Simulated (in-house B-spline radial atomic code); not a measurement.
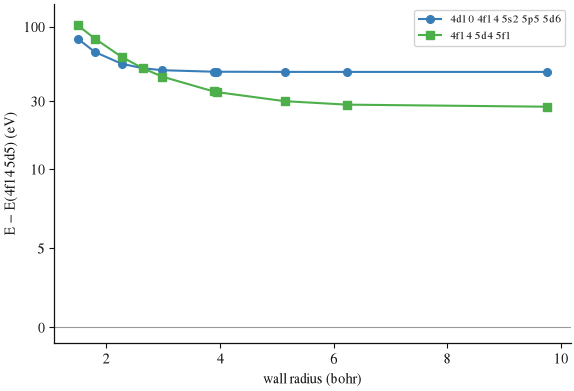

Os³⁺ (Z = 76, 73 electrons) in the configuration [Xe] 4f14 5d5 (high spin). It is put inside a hard spherical wall of varying radius. Computed with an in-house B-spline radial code: scalar-relativistic (spin-free one-electron X2C) Hartree-Fock, spin-polarised, average of configuration, Fermi nucleus, hard spherical wall, basis-set limit. The plot shows the energy of other fillings against the starting one at the same radius, on a scale that is linear within ±10 eV and logarithmic beyond.

Which of the fillings is lower at each radius?

Answer. Against 4f14 5d5: 4d10 4f14 5s2 5p5 5d6 lies 48.2 eV above it at 9.76 bohr and never crosses it, ending at 82.4 eV at 1.5 bohr; 4f14 5d4 5f1 lies 27.5 eV above it at 9.76 bohr and never crosses it, ending at 102.4 eV at 1.5 bohr. At the tightest wall the lowest of the fillings run is 4f14 5d5; others weren't tried.

Time and hardware: 30 timed runs behind this took 0.38 to 0.61 s of wall time each (median 0.48 s), on one thread (processor not recorded).
